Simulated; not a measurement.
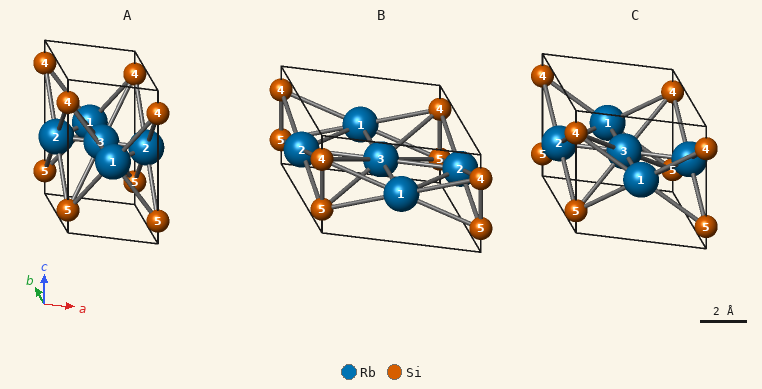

3 geometries from one relaxation of solid Rb3Si2 (a generated structure, set up in P6/mmm) (coarse preliminary run), in shuffled order. Style: ball-and-stick. Shown: the cell of the calculation, from a free direction.

These are results of an electronic-structure code, DFT PBE, scalar-relativistic, plane waves, PAW, not measurements. (plane-wave cutoff 420 eV; k-point mesh 6 × 6 × 2; occupations gaussian; smearing width 0.1 eV; no spin polarisation; cell and atoms relaxed; force threshold 0.04 eV/Å; at most 70 steps)

Q: Put them in the order of the run, from the start to the converged end.

A: A, C, B. They are steps 0, 9, 27, at +7191 meV per atom, +730 meV per atom relative to the last. The largest moves relative to the cell, 0.45 Å, are those of Si4 and Si5. Si4 goes along −c. Rb stays in place. Cell: a = b 4.121 → 7.280 Å (+76.6 %), c 7.510 → 4.769 Å (−36.5 %). Volume +98.1 %. Among the contacts that change: Si4–Si5 5.277 → 2.444 Å, Rb1–Rb2 3.569 → 6.305 Å, Rb1–Rb2 (another image) 2.061 → 3.640 Å, Rb1–Si4 3.348 → 3.839 Å. The space group stays P6/mmm (No. 191). After 22 accepted moves (27 points after the start) the energy has fallen by 7191 meV per atom. The largest force component goes from 0.33 to 0.00053 eV/Å. The pressure goes from 106.35 to 0.02 GPa. The line search rejected the trial steps at points 15, 17, 25 of the run, counted from 0. The SCF was repeated twice at an unchanged geometry on a basis and grid sized afresh for the cell, which shifted the energy by 165 meV per atom at most. Cost: 65 s on 1 thread of AMD EPYC 7R43 64-Core Processor (Zen 3) (shared host), peak memory 0.48 GiB.

Limits of the set-up: the k-point mesh may be coarse for a cell with partly filled bands.
